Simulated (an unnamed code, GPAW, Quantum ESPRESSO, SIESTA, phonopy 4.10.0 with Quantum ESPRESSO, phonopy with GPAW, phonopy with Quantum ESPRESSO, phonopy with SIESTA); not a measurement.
**CaTa (Pm-3m): frozen phonons in the unit cell**

Aim: the zone-centre modes of CaTa (Pm-3m) from the forces on displaced atoms, in more than one program.

Calculated with Quantum ESPRESSO 7.5; DFT PBE, scalar-relativistic, plane waves, JTH PAW pseudopotentials (first level).

The structure was built from a prototype and need not be the compound's stable phase.

## Step 1: Starting point

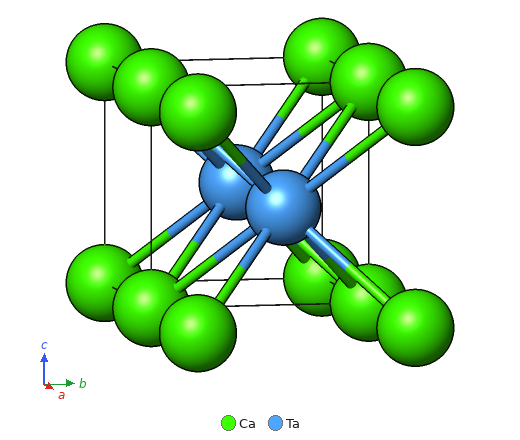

The cell as given, slightly off an axis (calcium green, tantalum blue). 2×1×1 cells are drawn. Some periodic images of atoms are drawn too.

## Step 2: A first look

A cheap run with smearing and empty bands tells whether the crystal has a gap, which sets the smearing width and the k meshes later on.

This step: DFT PBE, scalar-relativistic, plane waves, PAW; PAW set soft_1 (unnamed code).

input.yaml reads:

```yaml
crystal:
  lattice:
    - [3.84850113, 0.0, 0.0]
    - [0.0, 3.84850113, 0.0]
    - [0.0, 0.0, 3.84850113]
  atoms:
    - { symbol: Ca, position: [0.0, 0.0, 0.0] }
    - { symbol: Ta, position: [0.5, 0.5, 0.5] }
kpoints:
  mp_grid: { grid: [6, 6, 6] }
hamiltonian:
  xc: pbe
  pseudopotentials: { kind: paw, paw: { folder: soft_1 } }
scf:
  occupations: { method: gaussian, width: 0.1 }
output:
  forces: true
  stress: true
  eigenvalues: true
```

Launch:

```
dft run input.yaml --threads 4 --pin off --max-ram 9216MiB --backend cpu --events-out ev --progress --plain --runs-dir out
```

Numbers of over 12 decimals in the logs are rounded to 6 here.

The log of the run:

```text
Engine: dft, aarch64-unknown-linux-gnu
Pseudopotentials: kind: paw
Pseudopotential: Ca, paw, valence charge 10, recommended cutoff 420 eV (normal), soft_1/Ca.paw
Pseudopotential: Ta, paw, valence charge 13, recommended cutoff 420 eV (normal), soft_1/Ta.paw
Functional definition: PBE
  parameter kappa = 0.804
  parameter beta = 0.066725
  exchange = pbe_x(kappa = kappa, mu = beta*pi^2/3)
  correlation = pbe_c(beta = beta)
Crystal: 2 atoms, lattice volume = 57.000 Å³
Basis set: ecut = 420 eV, 1141 PW (Γ), exchange–correlation on 54×54×54 points (8 copies of the dense FFT grid, shifted against one another)
Bands: 16, of which v1, the nominal top of the filled ones, is band 12 counted from 1 (11 counted from 0)
Symmetry: 48 space group operations
Space group: Pm-3m (ITA 221), of the structure as read, at distance tolerance 3.8e-5 Å
k-points: 20 of 216
Non-local potential: Ca, projectors of the file, l = 0: 3, l = 1: 2, l = 2: 2
[...]
E_aug_tail   = 0.000087  (compensation charges beyond the density's cutoff)
  E_ewald      = -1817.936232
  E_smearing   = -0.032698  (= −TS)
  E_closure    = 0.000000  (closes the sum)
  Σ components = -11747.183590   (vs F -11747.183590, Δ=0.00e0)
--- Forces (eV/Å), atoms counted from 1 ---
  atom   1  Ca     0.00000000     0.00000000     0.00000000
  atom   2  Ta     0.00000000    -0.00000000     0.00000000
  max |Σ_I F_I| component: 1.68e-29 eV/Å
--- Stress (GPa, compression-positive) ---
       -6.437357       0.000000       0.000000
        0.000000      -6.437357       0.000000
       -0.000000       0.000000      -6.437357
  P = ⅓ Tr σ = -6.4374 GPa (-64.374 kbar)
--- Band table (eV; the first three rows and the last of 20) ---
  k-point 0: bands = [... 8 lower, 3.8395, 7.7852, 7.7852, 10.3432, 10.3432, 10.3432, 13.4205, 13.4205]
  k-point 1: bands = [... 8 lower, 4.1973, 7.9317, 7.9481, 10.1925, 10.1925, 10.4350, 12.9880, 13.1542]
  k-point 2: bands = [... 8 lower, 5.1507, 7.9714, 8.3503, 9.9154, 9.9154, 10.6406, 11.9354, 12.1054]
  k-point 19: bands = [... 8 lower, 8.4048, 8.4048, 8.4048, 9.8926, 9.8926, 9.8926, 11.6157, 11.6157]
[key lines of the parts left out:]
SCF converged after 7 iterations
Free energy (F): -11747.183590 eV
Fermi energy:    9.267897 eV
```

It took 0.46 s on 4 threads of Arm Neoverse V1, shared host; peak memory 0.3 GiB.

Numbers from this step:

- pressure: -6.437 GPa
- volume per atom: 28.50 Å³
- gap on the k-mesh: 0 eV

No gap opens on this mesh, so smearing is kept; the start stands at -6.4 GPa.

## Step 3: Relaxing the cell, Quantum ESPRESSO PBE

A level has its own equilibrium cell, which is sought here; levels that aren't relaxed below take the first one's cell. Plane waves with JTH PAW potentials: the basis doesn't move with the atoms and converges with the cutoff.

This step: DFT PBE, scalar-relativistic, plane waves, JTH PAW pseudopotentials (Quantum ESPRESSO 7.5).

relax.py reads:

```python
import os
import numpy as np
from ase.io import read, write
from ase.calculators.espresso import Espresso, EspressoProfile
from ase.constraints import FixSymmetry
from ase.optimize import BFGS
from ase.filters import FrechetCellFilter

def calculator(label):
    return Espresso(profile=EspressoProfile(command='mpirun -n 4 pw.x -nk 4', pseudo_dir=os.path.abspath('pseudo')), directory=label,
                    pseudopotentials={'Ca': 'Ca.upf', 'Ta': 'Ta.upf'}, kpts=(12, 12, 12),
                    input_data=dict(ecutwfc=54.0, ecutrho=270.0, occupations='smearing', smearing='fd', degauss=0.00735, conv_thr=1e-10,
                                    mixing_beta=0.7, electron_maxstep=200, tprnfor=True, tstress=True, disk_io='none'))

atoms = read('POSCAR')
atoms.set_constraint(FixSymmetry(atoms, symprec=1e-3))
atoms.calc = calculator('relax')
opt = BFGS(FrechetCellFilter(atoms), trajectory='relax.traj')
if not opt.run(fmax=0.002, steps=80):
    raise RuntimeError('relaxation not converged')
print('cell', atoms.cell.cellpar().round(4), 'volume per atom', round(atoms.get_volume() / len(atoms), 4))
```

POSCAR reads:

```
Ca Ta
 1.0000000000000000
     3.8485011299999998    0.0000000000000000    0.0000000000000000
     0.0000000000000000    3.8485011299999998    0.0000000000000000
     0.0000000000000000    0.0000000000000000    3.8485011299999998
 Ca  Ta 
   1   1
Direct
  0.0000000000000000  0.0000000000000000  0.0000000000000000
  0.4999999999999999  0.4999999999999999  0.4999999999999999
```

Launch:

```
python relax.py
```

The log of the run:

```text
[clock times left out]
Step          Energy          fmax
BFGS:    0   -11707.010538        1.211372
BFGS:    1   -11707.068034        1.026993
BFGS:    2   -11707.194179        0.176914
BFGS:    3   -11707.197979        0.017738
BFGS:    4   -11707.197986        0.000022
cell [ 3.6593  3.6593  3.6593 90.     90.     90.    ] volume per atom 24.4999
```

Relaxation path:

```csv
step,energy less that of the first step (eV),volume (Å³)
1,0.0000,57.00
2,-0.0575,55.54
3,-0.1836,48.06
4,-0.1874,49.09
5,-0.1874,49.00
```

```
conventional cell, symmetrised  before  after   change
                         a (Å)   3.849  3.659   -4.9 %
                         b (Å)   3.849  3.659   -4.9 %
                         c (Å)   3.849  3.659   -4.9 %
              volume (Å³/atom)   28.50  24.50  -14.0 %
```

Final coordinates:

```xyz
2
Lattice="3.6593 0.0000 0.0000 0.0000 3.6593 0.0000 0.0000 0.0000 3.6593" Properties=species:S:1:pos:R:3 pbc="T T T"
Ca    0.0000    0.0000    0.0000
Ta    1.8297    1.8297    1.8297
```

Worked out from the results:

```yaml
volume_per_atom: 24.50 Å³
```

The cutoff is raised for this step, since the stress converges more slowly than the forces and a low one would shrink the cell.

## Step 4: Displaced cells, Quantum ESPRESSO PBE (own cell)

At the zone centre all cells move alike, so single atoms of the unit cell are moved, by 0.02 Å along the few directions that symmetry leaves unlike.

forces.py reads:

```python
import os
import numpy as np
from ase.io import read, write
from ase.calculators.espresso import Espresso, EspressoProfile
from glob import glob

def calculator(label):
    return Espresso(profile=EspressoProfile(command='mpirun -n 4 pw.x -nk 4', pseudo_dir=os.path.abspath('pseudo')), directory=label,
                    pseudopotentials={'Ca': 'Ca.upf', 'Ta': 'Ta.upf'}, kpts=(12, 12, 12),
                    input_data=dict(ecutwfc=40.0, ecutrho=200.0, occupations='smearing', smearing='fd', degauss=0.00735, conv_thr=1e-10,
                                    mixing_beta=0.7, electron_maxstep=200, tprnfor=True, tstress=False, disk_io='none'))

forces = []
for name in sorted(glob('POSCAR-*')):
    atoms = read(name, format='vasp')
    atoms.calc = calculator(name.replace('POSCAR', 'disp'))
    forces.append(atoms.get_forces())
    print(name, 'energy', round(atoms.get_potential_energy(), 6), 'eV  largest force', round(float(abs(forces[-1]).max()), 5), 'eV/A', flush=True)
np.save('forces.npy', np.array(forces))
```

POSCAR reads:

```
Ca Ta
 1.0000000000000000
     3.6593027999999985    0.0000000000000000    0.0000000000000000
     0.0000000000000000    3.6593027999999985    0.0000000000000000
     0.0000000000000000    0.0000000000000000    3.6593027999999985
 Ca  Ta 
   1   1
Direct
  0.0000000000000000  0.0000000000000000  0.0000000000000000
  0.5000000000000000  0.5000000000000000  0.5000000000000000
```

displace.py reads:

```python
import phonopy
from phonopy.interface.calculator import read_crystal_structure, write_supercells_with_displacements

cell, info = read_crystal_structure('POSCAR', interface_mode='vasp')
ph = phonopy.Phonopy(cell, supercell_matrix=[1, 1, 1], primitive_matrix='P')
ph.generate_displacements(distance=0.02)
write_supercells_with_displacements('vasp', ph.supercell, ph.supercells_with_displacements)
ph.save('phonopy_disp.yaml')
print(len(ph.supercells_with_displacements), 'displaced supercells of', len(ph.supercell), 'atoms')
```

Launch:

```
python displace.py
python forces.py
```

The log of the run:

```text
POSCAR-001 energy -11707.174446 eV  largest force 0.09807 eV/A
POSCAR-002 energy -11707.174432 eV  largest force 0.09876 eV/A
```

The largest force component is 0.099 eV/Å. The forces are taken at 40 Ry, well under the cutoff of the relaxation, so they carry a larger basis error.

## Step 5: From forces to phonons, Quantum ESPRESSO PBE (own cell)

Forces over shifts give the constants, symmetry fills in the rest, and the drift of the forces is removed so that the acoustic modes vanish at Γ.

phonons.py reads:

```python
import numpy as np
import phonopy

ph = phonopy.load('phonopy_disp.yaml', produce_fc=False, is_nac=False)
f = np.load('forces.npy')
ph.forces = f - f.mean(axis=1, keepdims=True)
ph.produce_force_constants()
ph.symmetrize_force_constants()
ph.run_qpoints([[0, 0, 0]])
print('THz', np.round(ph.qpoints.frequencies[0], 3))
ph.set_irreps([0, 0, 0], degeneracy_tolerance=0.05)
ph.show_irreps()
```

Launch:

```
python phonons.py
```

The log of the run:

```text
THz [-0.    -0.     0.     6.054  6.054  6.054]

-------------------------------
  Irreducible representations
-------------------------------
q-point: [0. 0. 0.]
Point group: m-3m
Point group at q-point: m-3m

Original rotation matrices:

     1         2         3         4         5         6
 --------  --------  --------  --------  --------  --------
  1  0  0  -1  0  0   0 -1  0   0  1  0  -1  0  0   1  0  0
  0  1  0   0 -1  0   1  0  0  -1  0  0   0 -1  0   0  1  0
  0  0  1   0  0 -1   0  0  1   0  0 -1   0  0  1   0  0 -1

     7         8         9        10        11        12
 --------  --------  --------  --------  --------  --------
  0  1  0   0 -1  0   1  0  0  -1  0  0   0 -1  0   0  1  0
 -1  0  0   1  0  0   0 -1  0   0  1  0  -1  0  0   1  0  0
  0  0  1   0  0 -1   0  0 -1   0  0  1   0  0 -1   0  0  1

    13        14        15        16        17        18
 --------  --------  --------  --------  --------  --------
 -1  0  0   1  0  0   0  1  0   0 -1  0   0  0  1   0  0 -1
  0  1  0   0 -1  0   1  0  0  -1  0  0   1  0  0  -1  0  0
  0  0 -1   0  0  1   0  0 -1   0  0  1   0  1  0   0 -1  0

    19        20        21        22        23        24
 --------  --------  --------  --------  --------  --------
  0  0  1   0  0 -1   0  0  1   0  0 -1   0  0  1   0  0 -1
  0 -1  0   0  1  0  -1  0  0   1  0  0   0  1  0   0 -1  0
  1  0  0  -1  0  0   0 -1  0   0  1  0  -1  0  0   1  0  0

    25        26        27        28        29        30
 --------  --------  --------  --------  --------  --------
  0  0 -1   0  0  1   0  0 -1   0  0  1   0  0 -1   0  0  1
  1  0  0  -1  0  0   0 -1  0   0  1  0  -1  0  0   1  0  0
  0 -1  0   0  1  0  -1  0  0   1  0  0   0  1  0   0 -1  0

    31        32        33        34        35        36
 --------  --------  --------  --------  --------  --------
  0  0 -1   0  0  1   0  1  0   0 -1  0   1  0  0  -1  0  0
[...]
37        38        39        40        41        42
 --------  --------  --------  --------  --------  --------
[...]
43        44        45        46        47        48
 --------  --------  --------  --------  --------  --------
[...]
Transformation matrix:

 1.000  0.000  0.000
 0.000  1.000  0.000
 0.000  0.000  1.000

Rotation matrices after transformation matrix:

     E         i        C4        S4       C4^2       sgh
 --------  --------  --------  --------  --------  --------
[...]
C4        S4       C4^2       sgh       C2        sgd
 --------  --------  --------  --------  --------  --------
[...]
C4^2       sgh       C2        sgd       C3        S6
 --------  --------  --------  --------  --------  --------
[...]
C2        sgd       C3        S6        C4        S4
 --------  --------  --------  --------  --------  --------
[...]
C3        S6        C2        sgd       C3        S6
 --------  --------  --------  --------  --------  --------
[...]
C4        S4        C3        S6        C4        S4
 --------  --------  --------  --------  --------  --------
[...]
0  1  0   0 -1  0   0  0  1   0  0 -1   0  0  1   0  0 -1
  1  0  0  -1  0  0   1  0  0  -1  0  0   0 -1  0   0  1  0

    C3        S6        C2        sgd       C3        S6
 --------  --------  --------  --------  --------  --------
  0 -1  0   0  1  0  -1  0  0   1  0  0   0 -1  0   0  1  0
  0  0  1   0  0 -1   0  0  1   0  0 -1   0  0 -1   0  0  1
 -1  0  0   1  0  0   0  1  0   0 -1  0   1  0  0  -1  0  0

    C2        sgd       C3        S6        C4        S4
 --------  --------  --------  --------  --------  --------
 -1  0  0   1  0  0   0  1  0   0 -1  0   1  0  0  -1  0  0
  0  0 -1   0  0  1   0  0 -1   0  0  1   0  0 -1   0  0  1
  0 -1  0   0  1  0  -1  0  0   1  0  0   0  1  0   0 -1  0

Character table:

  1 (  -0.000): T1u
    ( 3,   0.0) ( 3, 180.0) ( 1,   0.0) ( 1, 180.0) ( 1, 180.0) ( 1,   0.0)
    ( 1,   0.0) ( 1, 180.0) ( 1, 180.0) ( 1,   0.0) ( 1, 180.0) ( 1,   0.0)
    ( 1, 180.0) ( 1,   0.0) ( 1, 180.0) ( 1,   0.0) ( 0,   0.0) ( 0,   0.0)
    ( 1, 180.0) ( 1,   0.0) ( 0,   0.0) ( 0,   0.0) ( 1,   0.0) ( 1, 180.0)
    ( 0,   0.0) ( 0,   0.0) ( 1, 180.0) ( 1,   0.0) ( 0,   0.0) ( 0,   0.0)
    ( 1,   0.0) ( 1, 180.0) ( 0,   0.0) ( 0,   0.0) ( 1,   0.0) ( 1, 180.0)
    ( 0,   0.0) ( 0,   0.0) ( 1, 180.0) ( 1,   0.0) ( 0,   0.0) ( 0,   0.0)
    ( 1, 180.0) ( 1,   0.0) ( 0,   0.0) ( 0,   0.0) ( 1,   0.0) ( 1, 180.0)

  4 (   6.054): T1u
    ( 3,   0.0) ( 3, 180.0) ( 1,   0.0) ( 1, 180.0) ( 1, 180.0) ( 1,   0.0)
    ( 1,   0.0) ( 1, 180.0) ( 1, 180.0) ( 1,   0.0) ( 1, 180.0) ( 1,   0.0)
    ( 1, 180.0) ( 1,   0.0) ( 1, 180.0) ( 1,   0.0) ( 0,   0.0) ( 0,   0.0)
    ( 1, 180.0) ( 1,   0.0) ( 0,   0.0) ( 0,   0.0) ( 1,   0.0) ( 1, 180.0)
    ( 0,   0.0) ( 0,   0.0) ( 1, 180.0) ( 1,   0.0) ( 0,   0.0) ( 0,   0.0)
    ( 1,   0.0) ( 1, 180.0) ( 0,   0.0) ( 0,   0.0) ( 1,   0.0) ( 1, 180.0)
    ( 0,   0.0) ( 0,   0.0) ( 1, 180.0) ( 1,   0.0) ( 0,   0.0) ( 0,   0.0)
    ( 1, 180.0) ( 1,   0.0) ( 0,   0.0) ( 0,   0.0) ( 1,   0.0) ( 1, 180.0)
```

Worked out from the results:

```
highest optical zone-centre mode (no LO-TO term) : 201.9 cm⁻¹
lowest optical zone-centre mode                  : 201.9 cm⁻¹
```

No LO-TO term; unit eigenvectors of the mass-weighted matrix. Modes at Γ, with each element's share of the kinetic energy:

```csv
mode,frequency (cm⁻¹),symmetry,Ca %,Ta %
1,0.0,T1u,18,82
2,0.0,T1u,18,82
3,0.0,T1u,18,82
4,201.9,T1u,82,18
5,201.9,T1u,82,18
6,201.9,T1u,82,18
```

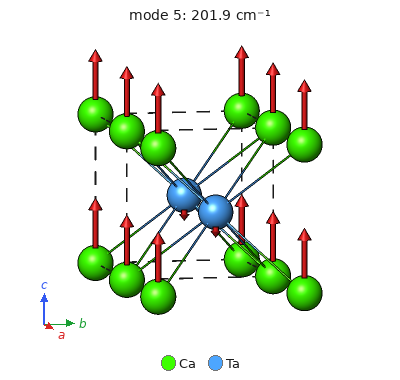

Displacement patterns of mode 5 at Γ; arrows are exaggerated. 2×1×1 cells are drawn. Some periodic images of atoms are drawn too.

The lowest optical mode at Γ lies at 202 cm⁻¹.

## Step 6: Relaxing the cell, GPAW PBE

A level has its own equilibrium cell, which is sought here; levels that aren't relaxed below take the first one's cell. Plane waves don't move with the atoms and converge with the cutoff; the PAW setups add fixed atomic parts.

This step: DFT PBE, scalar-relativistic, plane waves, GPAW PAW setups (GPAW 26.7.0).

relax.py reads:

```python
import os
import numpy as np
from ase.io import read, write
from gpaw import GPAW, PW, FermiDirac
from ase.constraints import FixSymmetry
from ase.optimize import BFGS
from ase.filters import FrechetCellFilter

def calculator(label):
    return GPAW(mode=PW(650), xc='PBE', kpts={'size': (12, 12, 12), 'gamma': True}, occupations=FermiDirac(0.1),
                convergence={'forces': 1e-4, 'density': 1e-7}, maxiter=200, txt=label + '.txt')

atoms = read('POSCAR')
atoms.set_constraint(FixSymmetry(atoms, symprec=1e-3))
atoms.calc = calculator('relax')
opt = BFGS(FrechetCellFilter(atoms), trajectory='relax.traj')
if not opt.run(fmax=0.002, steps=80):
    raise RuntimeError('relaxation not converged')
print('cell', atoms.cell.cellpar().round(4), 'volume per atom', round(atoms.get_volume() / len(atoms), 4))
```

POSCAR is that of step 4.

Launch:

```
mpirun -n 4 gpaw python relax.py
```

The log of the run:

```text
[clock times left out]
Step          Energy          fmax
BFGS:    0       -9.246307        0.069654
BFGS:    1       -9.246505        0.055916
BFGS:    2       -9.246885        0.000320
cell [ 3.6685  3.6685  3.6685 90.     90.     90.    ] volume per atom 24.6861
cell [ 3.6685  3.6685  3.6685 90.     90.     90.    ] volume per atom 24.6861
cell [ 3.6685  3.6685  3.6685 90.     90.     90.    ] volume per atom 24.6861
cell [ 3.6685  3.6685  3.6685 90.     90.     90.    ] volume per atom 24.6861
```

Hardware: 4 MPI ranks.

Step by step:

```
step  energy less that of the first step (eV)  volume (Å³)
   1                                   0.0000        49.00
   2                                  -0.0002        49.07
   3                                  -0.0006        49.37
```

```
conventional cell, symmetrised  before  after  change
                         a (Å)   3.659  3.669  +0.3 %
                         b (Å)   3.659  3.669  +0.3 %
                         c (Å)   3.659  3.669  +0.3 %
              volume (Å³/atom)   24.50  24.69  +0.8 %
```

Final coordinates:

```
Ca Ta
1.0
     3.66855    0.00000    0.00000
     0.00000    3.66855    0.00000
     0.00000    0.00000    3.66855
Ca Ta
1 1
Direct
  0.00000 0.00000 0.00000
  0.50000 0.50000 0.50000
```

Numbers from this step:

```
volume per atom : 24.69 Å³
```

Its volume is 0.8 % above that of the first level. The cutoff is raised for this step, since the stress converges more slowly than the forces and a low one would shrink the cell.

## Step 7: Displaced cells, GPAW PBE (own cell)

forces.py reads:

```python
import os
import numpy as np
from ase.io import read, write
from gpaw import GPAW, PW, FermiDirac
from glob import glob
from ase.parallel import parprint, world

def calculator(label):
    return GPAW(mode=PW(500), xc='PBE', kpts={'size': (12, 12, 12), 'gamma': True}, occupations=FermiDirac(0.1),
                convergence={'forces': 1e-4, 'density': 1e-7}, maxiter=200, txt=label + '.txt')

forces = []
for name in sorted(glob('POSCAR-*')):
    atoms = read(name, format='vasp')
    atoms.calc = calculator(name.replace('POSCAR', 'disp'))
    forces.append(atoms.get_forces())
    parprint(name, 'energy', round(atoms.get_potential_energy(), 6), 'eV  largest force', round(float(abs(forces[-1]).max()), 5), 'eV/A', flush=True)
if world.rank == 0:
    np.save('forces.npy', np.array(forces))
```

POSCAR reads:

```
Ca Ta
 1.0000000000000000
     3.6685454999999982    0.0000000000000000    0.0000000000000000
     0.0000000000000000    3.6685454999999982    0.0000000000000000
     0.0000000000000000    0.0000000000000000    3.6685454999999982
 Ca  Ta 
   1   1
Direct
  0.0000000000000000  0.0000000000000000  0.0000000000000000
  0.5000000000000000  0.5000000000000000  0.5000000000000000
```

displace.py is that of step 4.

Launch:

```
python displace.py
mpirun -n 4 gpaw python forces.py
```

The log of the run:

```text
POSCAR-001 energy -9.174105 eV  largest force 0.09737 eV/A
POSCAR-002 energy -9.174105 eV  largest force 0.09737 eV/A
```

Hardware: 4 MPI ranks.

Numbers from this step:

```yaml
net_force_left_over_by_displaced_cell: 3.00e-5, 0 eV/Å
```

The largest force component is 0.097 eV/Å.

(Part 1 of 2 ends here.)

[Host names and launcher messages were left out of these logs when they were recorded.]

[Logs are printed without paths, hosts, clocks, repeated set-up lines and the standing remarks that a program may print on its own settings, such as how far it seeks lower states.]

[Hosts, paths, dates, database ids (printed as entryN), source tags and the programs' standing remarks are cut or masked in the printed files.]
